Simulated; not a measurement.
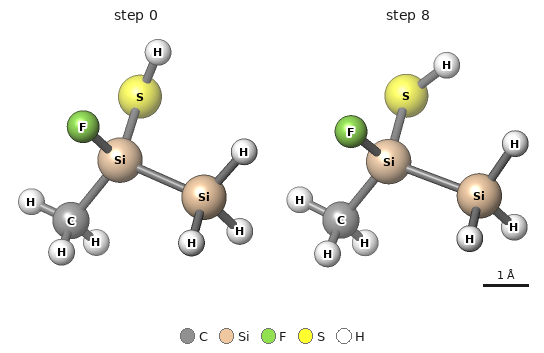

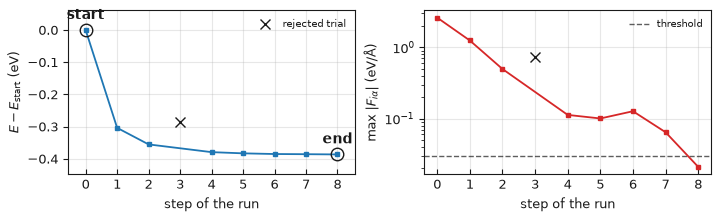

First and last geometry of a relaxation of CH7FSSi2 (coarse preliminary run), with the history of the run. A ball-and-stick model, seen at a tilt.

The start comes from a force field.

Level of theory: RKS PBE-D4/def2-SVP. Settings: force threshold 0.03 eV/Å; at most 200 steps.

### What do the curves and the structures tell?

It converged. An H atom moves most after the best rigid fit: 0.47 Å. Largest moves by element: H 0.47 Å, F 0.22 Å, S 0.13 Å, C 0.10 Å, Si 0.09 Å. Some distances before and after: Si–Si 2.263 → 2.351 Å, F–Si 1.581 → 1.652 Å, C–H 1.042 → 1.109 Å, H–Si 1.570 → 1.506 Å. Among the angles between lasting bonds that change: H–C–H 113.1° → 108.2°, Si–Si–H 113.8° → 109.5°, Si–C–H 106.6° → 110.9°. Among other motions, groups turn about S–Si by about 25°. After 7 accepted moves (8 points after the start) the energy has fallen by 0.386 eV. The largest force component goes from 2.6 to 0.021 eV/Å. The line search rejected the trial step at point 3 of the run, counted from 0.

Time and hardware: the run behind this (12 atoms in its input) took 12 s of wall time on 4 threads of Arm Neoverse V2. Command: `dft run in.yaml --threads 4 --pin off --events-out ev --progress --plain --max-ram 10444MiB`. The host was shared, so the time is rough. The program was a development build.
